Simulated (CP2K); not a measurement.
# C3H5F (allyl fluoride): B3LYP/6-31G(d) (spherical functions)

Aim: the vertical ionisation energy of C3H5F (allyl fluoride) at B3LYP/6-31G* (spherical functions), from 2 runs. 

The results are computed with CP2K 2026.2.

## (1) The structure to begin with

C3H5F has 9 atoms, charge 0, and is taken as a singlet. As SMILES, `C=CCF`. The coordinates come from a PBE0-D4/def2-TZVP relaxation. This is one conformer, not always the lowest.

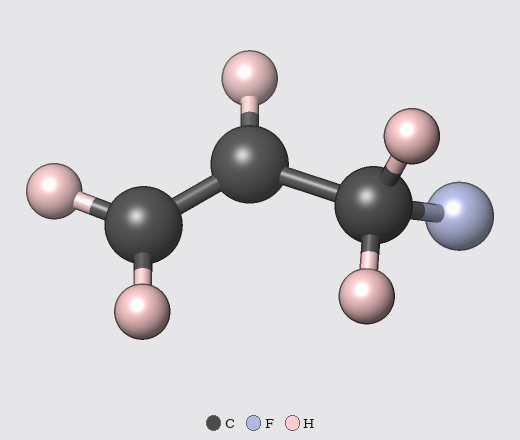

The structure, seen from a chosen angle (carbon dark grey, fluorine light blue, hydrogen pink).

## (2) A single-point energy at B3LYP/6-31G(d) (spherical functions)

Input file calc.inp:

```
&GLOBAL
  PROJECT_NAME calc
  RUN_TYPE ENERGY
  PRINT_LEVEL MEDIUM
&END

&FORCE_EVAL
  METHOD Quickstep
  &DFT
    BASIS_SET_FILE_NAME ./6_31gs.basis
    POTENTIAL_FILE_NAME POTENTIAL
    &QS
      METHOD GAPW
      EPS_DEFAULT 1.0E-10
    &END
    &MGRID
      CUTOFF 280
      REL_CUTOFF 50
      NGRIDS 4
    &END
    &POISSON
      PERIODIC NONE
      POISSON_SOLVER MULTIPOLE
    &END
    &SCF
      SCF_GUESS ATOMIC
      EPS_SCF 1.0E-07
      MAX_SCF 80
      ADDED_MOS 3
      &DIAGONALIZATION
        ALGORITHM STANDARD
      &END
      &MIXING
        METHOD DIRECT_P_MIXING
        ALPHA 0.4
      &END
    &END
    &XC
      &XC_FUNCTIONAL
        &HYB_GGA_XC_B3LYP
        &END
      &END
      &HF
        FRACTION 0.2
        &SCREENING
          EPS_SCHWARZ 1.0E-10
        &END
        &MEMORY
          MAX_MEMORY 1050
        &END
      &END
    &END
    &PRINT
      &MOMENTS
        PERIODIC F
        REFERENCE COM
        MAX_MOMENT 1
      &END
      &MO ON
        ENERGIES T
        OCCUPATION_NUMBERS T
        NDIGITS 6
        &EACH
          QS_SCF 0
        &END
        ADD_LAST NUMERIC
      &END
      &LOWDIN ON
      &END
      &HIRSHFELD OFF
      &END
    &END
  &END
  &SUBSYS
    &CELL
      ABC 9.8 11 9.8
      PERIODIC NONE
    &END
    &COORD
      UNIT bohr
      C     -1.0922617     2.1212176    -1.1489535
      C      0.6661285     0.4070470    -0.6678292
      C      0.3788901    -1.6115584     1.2632819
      F      0.8135271    -3.9650234     0.1933190
      H     -0.7984093     3.6078651    -2.5259969
      H     -2.8944935     2.1051549    -0.1683746
      H      2.4562660     0.4359598    -1.6752422
      H      1.7570674    -1.3810119     2.7915034
      H     -1.5246310    -1.6106136     2.0686832
    &END
    &TOPOLOGY
      &CENTER_COORDINATES
      &END
    &END
    &KIND C
      BASIS_SET 6-31Gs
      POTENTIAL ALL
      LEBEDEV_GRID 194
      RADIAL_GRID 100
    &END
    &KIND F
      BASIS_SET 6-31Gs
      POTENTIAL ALL
      LEBEDEV_GRID 194
      RADIAL_GRID 100
    &END
    &KIND H
      BASIS_SET 6-31Gs
      POTENTIAL ALL
      LEBEDEV_GRID 194
      RADIAL_GRID 100
    &END
  &END
&END
```

On the command line:

```console
$ OMP_NUM_THREADS=1 cp2k.psmp calc.inp > calc.out
```

The log of the run:

```text
CP2K| version string:                                       CP2K version 2026.2
 CP2K| Input file name                                                  calc.inp

 GLOBAL| Basis set file name                                      ./6_31gs.basis
 GLOBAL| Potential file name                                           POTENTIAL
 GLOBAL| Coordinate file name                                      __STD_INPUT__
 GLOBAL| Method name                                                        CP2K
 GLOBAL| Project name                                                       calc
 GLOBAL| Run type                                                         ENERGY
 GLOBAL| FFT library                                                       FFTW3
 GLOBAL| Diagonalization library                                       ScaLAPACK
 GLOBAL| Global print level                                               MEDIUM
 GLOBAL| Total number of message passing processes                             1
 GLOBAL| Number of threads for this process                                    1
 GLOBAL| CPU model name                                                  UNKNOWN

 CELL| Volume [angstrom^3]:                                          1056.440000
 CELL| Vector a [angstrom]:       9.800     0.000     0.000   |a| =     9.800000
 CELL| Vector b [angstrom]:       0.000    11.000     0.000   |b| =    11.000000
 CELL| Vector c [angstrom]:       0.000     0.000     9.800   |c| =     9.800000
 CELL| Angle (b,c), alpha [degree]:                                    90.000000
 CELL| Angle (a,c), beta  [degree]:                                    90.000000
 CELL| Angle (a,b), gamma [degree]:                                    90.000000
 CELL| Numerically orthorhombic:                                             YES
 CELL| Periodicity                                                          NONE

 GENERATE|  Preliminary Number of Bonds generated:                             0
 GENERATE|  Achieved consistency in connectivity generation.

 PW_GRID| Information for grid number                                          1
 PW_GRID| Cutoff [a.u.]                                                     26.3
 PW_GRID| spherical cutoff:                                                   NO
 PW_GRID|   Bounds   1              0      49                Points:          50
 PW_GRID|   Bounds   2              0      49                Points:          50
 PW_GRID|   Bounds   3              0      49                Points:          50
 PW_GRID| Volume element (a.u.^3)  0.5703E-01     Volume (a.u.^3)      7129.2106
 PW_GRID| Grid span                                                    HALFSPACE

 DFT| Spin restricted Kohn-Sham (RKS) calculation                            RKS
 DFT| Multiplicity                                                             1
 DFT| Number of spin states                                                    1
 DFT| Charge                                                                   0
 DFT| Self-interaction correction (SIC)                                       NO
 DFT| Cutoffs: density                                              1.000000E-10
 DFT|          gradient                                             1.000000E-10
 DFT|          tau                                                  1.000000E-10
 DFT|          cutoff_smoothing_range                               0.000000E+00
 DFT| XC density smoothing                                                  NONE
 DFT| XC derivatives                                                          PW

 FUNCTIONAL| HYB_GGA_XC_B3LYP:
 FUNCTIONAL| {scale=1.000, spin-unpolarized}

[... 215 lines left out ...]
  Step     Update method      Time    Convergence         Total energy    Change
[... 1 line left out ...]
  Decoupling Energy:                                               0.0000044339
[... 2 lines left out ...]
  Decoupling Energy:                                               0.0000364472
[... 1 line left out ...]
  Decoupling Energy:                                               0.0000734965
[... 1 line left out ...]
  Decoupling Energy:                                               0.0000935471
[... 1 line left out ...]
  Decoupling Energy:                                               0.0001055631
[... 1 line left out ...]
  Decoupling Energy:                                               0.0001119820
[... 1 line left out ...]
  Decoupling Energy:                                               0.0001192379
     7 DIIS/Diag.  0.74E-03    1.3     0.00008988      -217.1257809162  3.21E-02
  Decoupling Energy:                                               0.0001193013
     8 DIIS/Diag.  0.64E-03    1.3     0.00041676      -217.1257812287 -3.13E-07
  Decoupling Energy:                                               0.0001184676
     9 DIIS/Diag.  0.74E-03    1.3     0.00035651      -217.1257816662 -4.37E-07
  Decoupling Energy:                                               0.0001191587
    10 DIIS/Diag.  0.31E-03    1.3     0.00010921      -217.1257823375 -6.71E-07
  Decoupling Energy:                                               0.0001190133
    11 DIIS/Diag.  0.16E-04    1.3     0.00001041      -217.1257824325 -9.50E-08
  Decoupling Energy:                                               0.0001189912
    12 DIIS/Diag.  0.99E-05    1.3     0.00000469      -217.1257824327 -2.24E-10
  Decoupling Energy:                                               0.0001189960
    13 DIIS/Diag.  0.21E-05    1.3     0.00000099      -217.1257824328 -5.62E-11
  Decoupling Energy:                                               0.0001189967
    14 DIIS/Diag.  0.18E-06    1.3     0.00000013      -217.1257824328 -5.66E-12
  Decoupling Energy:                                               0.0001189969
    15 DIIS/Diag.  0.13E-06    1.3     0.00000006      -217.1257824328 -2.84E-14

  *** SCF run converged in    15 steps ***

  Electronic density on regular grids:        -23.5723276896        8.4276723104
  Core density on regular grids:               32.0000000000        0.0000000000
  Hard and soft densities (Lebedev):          -50.6820634112      -42.2543675323
  Total Rho_soft + Rho1_hard - Rho1_soft      -32.0000235685
  Total charge density (r-space):              -0.0000235685
  Total Rho_soft + Rho0_soft (g-space):        -0.0000277086

  Overlap energy of the core charge distribution:               0.00001032630037
  Self energy of the core charge distribution:               -198.95399933629875
  Core Hamiltonian energy:                                    -23.96748818292271
  Hartree energy:                                              57.97105742744941
  Exchange-correlation energy:                                 -9.01886357030118
  Hartree-Fock Exchange energy:                                -5.48174488556785

  GAPW| Exc from hard and soft atomic rho1:                   -14.13957411765911
  GAPW| local Eh = 1 center integrals:                        -23.53518009378410

  Total energy:                                              -217.12578243278395

 MO| EIGENVALUES AND OCCUPATION NUMBERS
 MO|
 MO|  Index      Eigenvalue [a.u.]        Eigenvalue [eV]             Occupation
 MO|      1             -24.658081            -670.980499               2.000000
 MO|      2             -10.251560            -278.959126               2.000000
 MO|      3             -10.189388            -277.267361               2.000000
[... 15 lines of this table left out ...]
 MO|     19               0.118185               3.215966               0.000000
 MO| Sum:                                                              32.000000
 MO| E(Fermi):           -0.273898 a.u.         -7.453144 eV
 MO| Band gap:            0.277911 a.u.          7.562347 eV

 !-----------------------------------------------------------------------------!
                     Mulliken Population Analysis

 #  Atom  Element  Kind  Atomic population                           Net charge
       1     C        1          6.328900                             -0.328900
       2     C        1          6.079208                             -0.079208
       3     C        1          5.947927                              0.052073
[... 5 lines of this table left out ...]
       9     H        3          0.868691                              0.131309
 # Total charge                             32.000000                 -0.000000

 !-----------------------------------------------------------------------------!

 LOWDIN POPULATION ANALYSIS

 #  Atom  Element  Kind  Atomic population                           Net charge
       1     C        1          6.254931                             -0.254931
       2     C        1          6.148471                             -0.148471
       3     C        1          6.044978                             -0.044978
[... 5 lines of this table left out ...]
       9     H        3          0.883939                              0.116061
 # Total charge                             32.000000                 -0.000000

 ELECTRIC/MAGNETIC MOMENTS
  Reference Point [Bohr]              9.70977018      9.55432360      9.08560793
  Charges
    Electronic=    -32.00000000    Core=    32.00000000    Total=     0.00000000
  Dipoles are based on the traditional operator.
  Dipole moment [Debye]
    X= -0.2026732E+00 Y=  0.1611490E+01 Z=  0.5432252E+00  Total=      1.7126203

 ENERGY| Total FORCE_EVAL ( QS ) energy [hartree]           -217.125782432783950

 MEMORY| Estimated peak process memory [MiB]                                 617

 -------------------------------------------------------------------------------
 ----                             MULTIGRID INFO                            ----
 -------------------------------------------------------------------------------
 count for grid        1:           4544          cutoff [a.u.]          140.00
 count for grid        2:            628          cutoff [a.u.]           46.67
 count for grid        3:            144          cutoff [a.u.]           15.56
 count for grid        4:             12          cutoff [a.u.]            5.19
 total gridlevel count  :           5328

 -------------------------------------------------------------------------------
 -                                                                             -
 -                                T I M I N G                                  -
 -                                                                             -
 -------------------------------------------------------------------------------
 SUBROUTINE                       CALLS  ASD         SELF TIME        TOTAL TIME
                                MAXIMUM       AVERAGE  MAXIMUM  AVERAGE  MAXIMUM
 CP2K                                 1  1.0    0.015    0.015   22.157   22.157
 qs_energies                          1  2.0    0.000    0.000   21.819   21.819
 scf_env_do_scf                       1  3.0    0.000    0.000   21.631   21.631
 scf_env_do_scf_inner_loop           15  4.0    0.001    0.001   21.631   21.631
 qs_ks_update_qs_env                 15  5.0    0.000    0.000   20.186   20.186
 rebuild_ks_matrix                   15  6.0    0.000    0.000   20.185   20.185
 qs_ks_build_kohn_sham_matrix        15  7.0    0.002    0.002   20.185   20.185
 qs_vxc_create                       15  8.0    0.000    0.000   10.351   10.351
 xc_vxc_pw_create                    15  9.0    0.088    0.088   10.351   10.351
 xc_functional_eval                 285 10.1    0.002    0.002    9.152    9.152
 libxc_lda_eval                     285 11.1    9.146    9.146    9.150    9.150
 xc_rho_set_and_dset_create          15 10.0    0.060    0.060    7.735    7.735
 fft_wrap_pw1pw2                    275 10.3    0.005    0.005    6.402    6.402
 fft_wrap_pw1pw2_140                182 11.7    0.054    0.054    6.192    6.192
 calculate_vxc_atom                  15  8.0    0.360    0.360    4.944    4.944
 -------------------------------------------------------------------------------

 -------------------------------------------------------------------------------
```

Run time: 23 s. Hardware: 1 thread of Arm Neoverse V1, shared host; peak memory 0.6 GiB.

(Continued in part 2 of 2.)
